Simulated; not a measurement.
**MgO (slab): density, localisation and related maps**

Input

```
crystal:
  lattice:
    - [3.2945171183, 0.0, 0.0]
    - [-1.6472585592, 2.8531355176, 0.0]
    - [0.0, 0.0, 17.5]
  atoms:
    - { symbol: Mg, position: [0.3333333333, 0.6666666667, 0.2571428571] }
    - { symbol: O, position: [0.6666666667, 0.3333333333, 0.2571428571] }
    - { symbol: Mg, position: [1.2222222222, -0.2222222222, 0.5028571429] }
    - { symbol: O, position: [0.8888888889, 0.1111111111, 0.5028571429] }
basis:
  ecutwfc: 420
kpoints:
  mp_grid: { grid: [9, 9, 1] }
hamiltonian:
  xc: pbe
  pseudopotentials: { kind: paw, paw: { folder: soft_1 } }
  dispersion: d3bj
scf:
  occupations: { method: gaussian, width: 0.05 }
output:
  forces: true
  eigenvalues: true
  write_density: true
  write_potential: true
  elf: true
  volumetric_format: npy
efield:
  axis: 3
  dipole_correction: true
  ramp_width: 0.04
```

Command:

```sh
dft run input.yaml --threads 1 --pin off --max-ram 3072MiB --backend cpu --events-out ev --progress --plain --runs-dir out
```

A point of a scan over the structure, not its minimum; PAW files of the earlier set (soft_1).

Computed with an electronic-structure code, DFT PBE+D3(BJ), scalar-relativistic, plane waves, PAW.

Core electrons are frozen (PAW), and the valence fields are smoothed inside the atomic spheres.

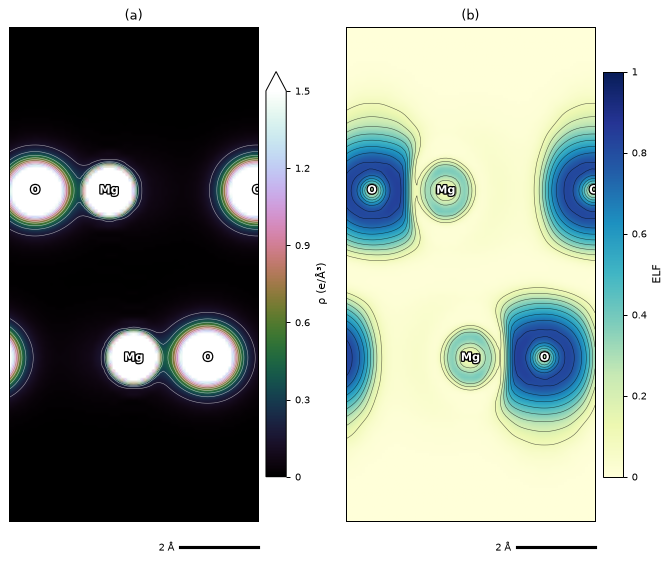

Figure 1. (a) valence charge density (pseudo); (b) electron localisation function on the (110) plane of the calculation cell, a cut from vacuum to vacuum.

> Interpret the plot.

The plane passes through Mg and O nuclei.
Mg–O (1.90 Å): ρ is about 0.53 e/Å³ halfway; the ELF peaks at about 0.85 in the valence shell of O, 0.7 Å from its nucleus, and is about 0.40 at the midpoint (a largely ionic contact).
The density dies away to nearly zero in the vacuum.

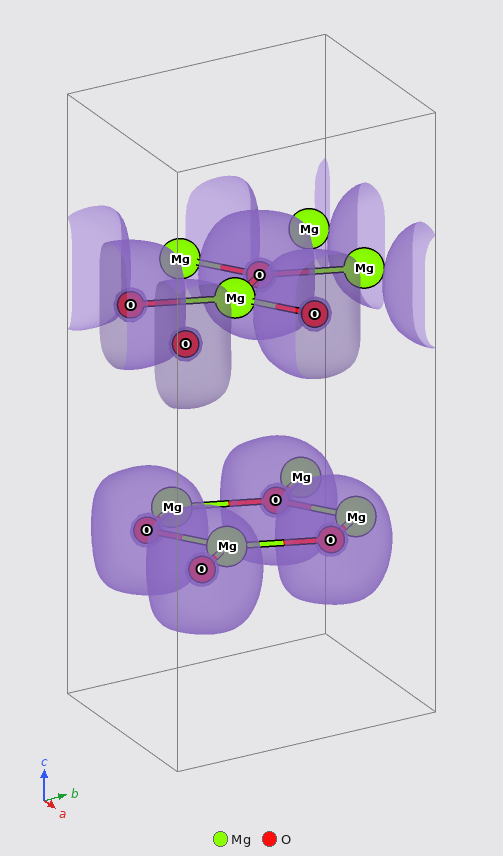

Figure 2. Isosurface of the ELF at 0.6 (purple), seen slightly off an axis. Core shells and regions of very low density are left out. Sticks mark near contacts.

> What do the ELF domains correspond to?

The ELF exceeds this value in two regions wrapped around O (the valence shell of each), counted in one cell of 4 atoms. Counts are for one cell; the picture repeats the cell along the surface.

> Does the calculation make it a metal, or give it a gap?

It is gapped, with a Kohn–Sham gap of 3.0 eV on the k-point mesh, an upper bound to the gap of this method.

Run time: the PBE+D3(BJ) single point behind this (4 atoms in its input) took 9.7 s on one thread of Arm Neoverse V2, with a peak memory of 0.35 GiB. The host was shared with other jobs. The program was a development build.
